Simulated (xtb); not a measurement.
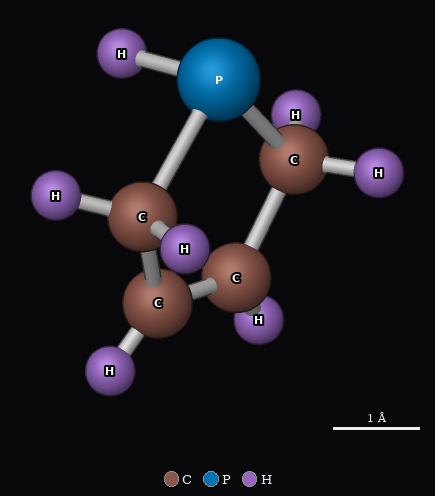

*The input geometry (ball-and-stick view, seen at a tilt).*

## Run report: C4H7P, geometry relaxation (part 1 of 4)

The run: geometry relaxation of C4H7P. Method and program: GFN2-xTB (xtb 6.7.1 later snapshot).

What the program printed:
```
* xtb version 6.7.1
   ID    Z sym.   atoms
    1    6 C      1-3, 5
    2   15 P      4
    3    1 H      6-12

           -------------------------------------------------
          |                Calculation Setup                |
           -------------------------------------------------

          program call               : xtb start.xyz --uhf 0 --ohess vtight -P 1
          coordinate file            : start.xyz
          omp threads                :                     1

           -------------------------------------------------
          |                 G F N 2 - x T B                 |
           -------------------------------------------------

      * Hamiltonian:
        H0-scaling (s, p, d)           1.850000    2.230000    2.230000
        zeta-weighting                 0.500000
      * Dispersion:
        s8                             2.700000
        a1                             0.520000
        a2                             5.000000
        s9                             5.000000
      * Repulsion:
        kExp                           1.500000    1.000000
        rExp                           1.000000
      * Coulomb:
        alpha                          2.000000
        third order                    shell-resolved
        anisotropic                    true
        a3                             3.000000
        a5                             4.000000
        cn-shift                       1.200000
        cn-exp                         4.000000
        max-rad                        5.000000

          ...................................................
          :                      SETUP                      :
          :.................................................:
          :  # basis functions                  33          :
          :  # atomic orbitals                  32          :
          :  # shells                           18          :
          :  # electrons                        28          :
          :  max. iterations                   250          :
          :  Hamiltonian                  GFN2-xTB          :
          :  restarted?                      false          :
          :  GBSA solvation                  false          :
          :  PC potential                    false          :
          :  electronic temp.          300.0000000     K    :
          :  accuracy                    1.0000000          :
          :  -> integral cutoff          0.2500000E+02      :
          :  -> integral neglect         0.1000000E-07      :
          :  -> SCF convergence          0.1000000E-05 Eh   :
          :  -> wf. convergence          0.1000000E-03 e    :
          :  Broyden damping             0.4000000          :
          :  net charge                          0          :
          :  unpaired electrons                  0          :
          ...................................................

 iter      E             dE          RMSdq      gap      omega  full diag
   1    -14.8230879 -0.148231E+02  0.386E+00    4.59       0.0  T
   2    -14.8455984 -0.225105E-01  0.262E+00    4.94       1.0  T
   3    -14.8461578 -0.559446E-03  0.996E-01    4.86       1.0  T
   4    -14.8463420 -0.184163E-03  0.185E-01    4.90       1.0  T
   5    -14.8464203 -0.782828E-04  0.816E-02    4.89       1.0  T
   6    -14.8464330 -0.127040E-04  0.375E-02    4.88       1.0  T
   7    -14.8464405 -0.747133E-05  0.170E-02    4.88       1.7  T
   8    -14.8464409 -0.485637E-06  0.581E-03    4.89       5.0  T
   9    -14.8464410 -0.199066E-07  0.203E-03    4.89      14.2  T
  10    -14.8464410 -0.253787E-08  0.752E-04    4.89      38.4  T
  11    -14.8464410 -0.451516E-09  0.182E-04    4.89     158.4  T

   *** convergence criteria satisfied after 11 iterations ***

         #    Occupation            Energy/Eh            Energy/eV
      -------------------------------------------------------------
         1        2.0000           -0.6603411             -17.9688
       ...           ...                  ...                  ...
         8        2.0000           -0.4857893             -13.2190
         9        2.0000           -0.4709375             -12.8149
        10        2.0000           -0.4418768             -12.0241
        11        2.0000           -0.4336835             -11.8011
        12        2.0000           -0.4250652             -11.5666
        13        2.0000           -0.4023320             -10.9480
        14        2.0000           -0.3855152             -10.4904 (HOMO)
        15                         -0.2059871              -5.6052 (LUMO)
        16                         -0.1900153              -5.1706
        17                         -0.1701210              -4.6292
        18                          0.0042384               0.1153
        19                          0.0293873               0.7997
       ...                                ...                  ...
        32                          0.8172979              22.2398
      -------------------------------------------------------------
                  HL-Gap            0.1795280 Eh            4.8852 eV
             Fermi-level           -0.2957512 Eh           -8.0478 eV

 SCC (total)                   0 d,  0 h,  0 min,  0.004 sec
 SCC setup                      ...        0 min,  0.000 sec (  1.545%)
 Dispersion                     ...        0 min,  0.000 sec (  1.019%)
 classical contributions        ...        0 min,  0.000 sec (  0.170%)
 integral evaluation            ...        0 min,  0.001 sec ( 13.612%)
 iterations                     ...        0 min,  0.002 sec ( 54.331%)
 molecular gradient             ...        0 min,  0.001 sec ( 27.175%)
 printout                       ...        0 min,  0.000 sec (  1.929%)

         :::::::::::::::::::::::::::::::::::::::::::::::::::::
         ::                     SUMMARY                     ::
         :::::::::::::::::::::::::::::::::::::::::::::::::::::
         :: total energy             -14.587021458584 Eh    ::
         :: gradient norm              0.220287546427 Eh/a0 ::
         :: HOMO-LUMO gap              4.885205842512 eV    ::
         ::.................................................::
         :: SCC energy               -14.846434003013 Eh    ::
         :: -> isotropic ES            0.002494001464 Eh    ::
         :: -> anisotropic ES          0.001380252343 Eh    ::
         :: -> anisotropic XC          0.009747879546 Eh    ::
         :: -> dispersion             -0.007989158617 Eh    ::
         :: repulsion energy           0.259412544429 Eh    ::
         :: add. restraining           0.000000000000 Eh    ::
         :: total charge               0.000000000000 e     ::
         :::::::::::::::::::::::::::::::::::::::::::::::::::::

      -----------------------------------------------------------
     |                   =====================                   |
     |                        A N C O P T                        |
     |                   =====================                   |
     |               Approximate Normal Coordinate               |
     |                Rational Function Optimizer                |
      -----------------------------------------------------------

          ...................................................
          :                      SETUP                      :
          :.................................................:
          :   optimization level         verytight          :
          :   max. optcycles                   240          :
          :   ANC micro-cycles                  20          :
          :   degrees of freedom                30          :
          :.................................................:
          :   RF solver                   davidson          :
          :   write xtbopt.log                true          :
          :   linear?                        false          :
          :   energy convergence         0.1000000E-06 Eh   :
          :   grad. convergence          0.2000000E-03 Eh/α :
          :   maximum RF displ.          1.0000000          :
          :   Hlow (freq-cutoff)         0.1000000E-01      :
          :   Hmax (freq-cutoff)         5.0000000          :
          :   S6 in model hess.         20.0000000          :
          ...................................................

generating ANC from exact Hessian ...
Using Lindh-Hessian (1995)
 Shifting diagonal of input Hessian by    3.9113692781752559E-003
 Lowest  eigenvalues of input Hessian
    0.000000    0.000000    0.000000    0.000000    0.000000    0.000000
    0.010000    0.013491    0.016511    0.020578    0.035773    0.039837
    0.040834    0.057882    0.065576    0.070016    0.081815    0.111670
 Highest eigenvalues
    1.045414    1.108281    1.168878    1.409163    1.618353    2.165625

........................................................................
.............................. CYCLE    1 ..............................
........................................................................

 iter      E             dE          RMSdq      gap      omega  full diag
   1    -14.8464410 -0.148464E+02  0.444E-05    4.89       0.0  T
   2    -14.8464410 -0.310330E-11  0.117E-05    4.89    2472.7  T
   3    -14.8464410 -0.369482E-12  0.897E-06    4.89    3217.5  T
     SCC iter.                  ...        0 min,  0.001 sec
     gradient                   ...        0 min,  0.001 sec
 * total energy  :   -14.5870215 Eh     change       -0.2136602E-10 Eh
   gradient norm :     0.2202876 Eh/α   predicted     0.0000000E+00 (-100.00%)
   displ. norm   :     0.2680835 α      lambda       -0.4423298E-01
   maximum displ.:     0.1061117 α      in ANC's #28, #18, #19, ...

........................................................................
.............................. CYCLE    2 ..............................
........................................................................

 iter      E             dE          RMSdq      gap      omega  full diag
   1    -14.8319088 -0.148319E+02  0.516E-01    4.76       0.0  T
   2    -14.8321498 -0.240984E-03  0.282E-01    4.80       1.0  T
   3    -14.8321119  0.379727E-04  0.154E-01    4.79       1.0  T
   4    -14.8321770 -0.651544E-04  0.724E-02    4.80       1.0  T
   5    -14.8321994 -0.224332E-04  0.241E-02    4.81       1.2  T
   6    -14.8322030 -0.351091E-05  0.567E-03    4.80       5.1  T
   7    -14.8322030 -0.103000E-07  0.179E-03    4.80      16.2  T
   8    -14.8322030 -0.939953E-08  0.582E-04    4.80      49.6  T
   9    -14.8322030 -0.218204E-09  0.108E-04    4.80     266.2  T
     SCC iter.                  ...        0 min,  0.002 sec
     gradient                   ...        0 min,  0.001 sec
 * total energy  :   -14.6141368 Eh     change       -0.2711538E-01 Eh
   gradient norm :     0.0614872 Eh/α   predicted    -0.2370598E-01 ( -12.57%)
   displ. norm   :     0.1736395 α      lambda       -0.5846702E-02
   maximum displ.:     0.0777736 α      in ANC's #7, #5, #18, ...

........................................................................
.............................. CYCLE    3 ..............................
........................................................................

 iter      E             dE          RMSdq      gap      omega  full diag
   1    -14.8305104 -0.148305E+02  0.301E-01    4.81       0.0  T
   2    -14.8305506 -0.402828E-04  0.185E-01    4.83       1.0  T
   3    -14.8305069  0.437101E-04  0.944E-02    4.83       1.0  T
   4    -14.8305597 -0.528109E-04  0.313E-02    4.84       1.0  T
   5    -14.8305655 -0.577725E-05  0.103E-02    4.84       2.8  T
   6    -14.8305660 -0.525313E-06  0.301E-03    4.84       9.6  T
   7    -14.8305660 -0.475369E-09  0.831E-04    4.84      34.7  T
   8    -14.8305661 -0.150087E-08  0.317E-04    4.84      91.0  T
     SCC iter.                  ...        0 min,  0.001 sec
     gradient                   ...        0 min,  0.001 sec
 * total energy  :   -14.6173784 Eh     change       -0.3241516E-02 Eh
   gradient norm :     0.0140557 Eh/α   predicted    -0.3011489E-02 (  -7.10%)
   displ. norm   :     0.1838494 α      lambda       -0.1183662E-02
   maximum displ.:     0.1444577 α      in ANC's #2, #5, #3, ...

........................................................................
.............................. CYCLE    4 ..............................
........................................................................

 iter      E             dE          RMSdq      gap      omega  full diag
   1    -14.8292893 -0.148293E+02  0.349E-01    4.72       0.0  T
   2    -14.8293237 -0.343859E-04  0.178E-01    4.70       1.0  T
   3    -14.8293156  0.807925E-05  0.713E-02    4.69       1.0  T
   4    -14.8293265 -0.108328E-04  0.256E-02    4.69       1.1  T
   5    -14.8293280 -0.155576E-05  0.132E-02    4.69       2.2  T
   6    -14.8293295 -0.150789E-05  0.195E-03    4.69      14.8  T
   7    -14.8293295 -0.401899E-09  0.839E-04    4.69      34.4  T
   8    -14.8293295 -0.868539E-09  0.300E-04    4.69      96.3  T
     SCC iter.                  ...        0 min,  0.001 sec
     gradient                   ...        0 min,  0.001 sec
 * total energy  :   -14.6174139 Eh     change       -0.3557569E-04 Eh
   gradient norm :     0.0140153 Eh/α   predicted    -0.6118349E-03 (1619.81%)
   displ. norm   :     0.1054489 α      lambda       -0.7838744E-03
   maximum displ.:     0.0886075 α      in ANC's #2, #5, #1, ...

........................................................................
.............................. CYCLE    5 ..............................
........................................................................

 iter      E             dE          RMSdq      gap      omega  full diag
   1    -14.8300848 -0.148301E+02  0.215E-01    4.76       0.0  T
   2    -14.8300956 -0.107938E-04  0.111E-01    4.77       1.0  T
   3    -14.8300942  0.141513E-05  0.382E-02    4.78       1.0  T
   4    -14.8300964 -0.221526E-05  0.142E-02    4.78       2.0  T
   5    -14.8300967 -0.310068E-06  0.737E-03    4.78       3.9  T
   6    -14.8300973 -0.536762E-06  0.898E-04    4.78      32.2  T
   7    -14.8300973 -0.511475E-09  0.366E-04    4.78      78.8  T
     SCC iter.                  ...        0 min,  0.001 sec
     gradient                   ...        0 min,  0.001 sec
 * total energy  :   -14.6178568 Eh     change       -0.4428662E-03 Eh
   gradient norm :     0.0056839 Eh/α   predicted    -0.3962956E-03 ( -10.52%)
   displ. norm   :     0.0293045 α      lambda       -0.7620172E-04
   maximum displ.:     0.0174312 α      in ANC's #1, #14, #15, ...

........................................................................
.............................. CYCLE    6 ..............................
........................................................................

 iter      E             dE          RMSdq      gap      omega  full diag
   1    -14.8300971 -0.148301E+02  0.403E-02    4.78       0.0  T
   2    -14.8300978 -0.692981E-06  0.202E-02    4.79       1.4  T
   3    -14.8300978 -0.613816E-07  0.593E-03    4.79       4.9  T
   4    -14.8300978  0.293123E-08  0.168E-03    4.79      17.2  T
   5    -14.8300978 -0.956120E-08  0.716E-04    4.79      40.3  T
   6    -14.8300978 -0.242417E-08  0.335E-04    4.79      86.1  T
     SCC iter.                  ...        0 min,  0.001 sec
     gradient                   ...        0 min,  0.001 sec
 * total energy  :   -14.6179103 Eh     change       -0.5347580E-04 Eh
   gradient norm :     0.0033898 Eh/α   predicted    -0.3813261E-04 ( -28.69%)
   displ. norm   :     0.0392507 α      lambda       -0.5658699E-04
   maximum displ.:     0.0195050 α      in ANC's #1, #3, #14, ...

........................................................................
.............................. CYCLE    7 ..............................
........................................................................

 iter      E             dE          RMSdq      gap      omega  full diag
   1    -14.8303785 -0.148304E+02  0.522E-02    4.78       0.0  T
   2    -14.8303786 -0.121483E-06  0.300E-02    4.78       1.0  T
   3    -14.8303786  0.131524E-07  0.306E-03    4.78       9.4  T
   4    -14.8303786 -0.284222E-07  0.170E-03    4.78      17.0  T
   5    -14.8303786 -0.113775E-07  0.714E-04    4.78      40.5  T
   6    -14.8303786 -0.811067E-09  0.426E-04    4.78      67.8  T
     SCC iter.                  ...        0 min,  0.001 sec
     gradient                   ...        0 min,  0.001 sec
 * total energy  :   -14.6179388 Eh     change       -0.2850418E-04 Eh
   gradient norm :     0.0017406 Eh/α   predicted    -0.2833479E-04 (  -0.59%)
   displ. norm   :     0.0342117 α      lambda       -0.1329493E-04
   maximum displ.:     0.0236106 α      in ANC's #2, #1, #3, ...

........................................................................
.............................. CYCLE    8 ..............................
........................................................................
```

The xtb run behind this (12 atoms in its input) took 0.25 s on one thread of Arm Neoverse V2. The command was `xtb start.xyz --uhf 0 --ohess vtight -P 1 | tee xtb.out`. The host was shared with other jobs, which can slow a run.
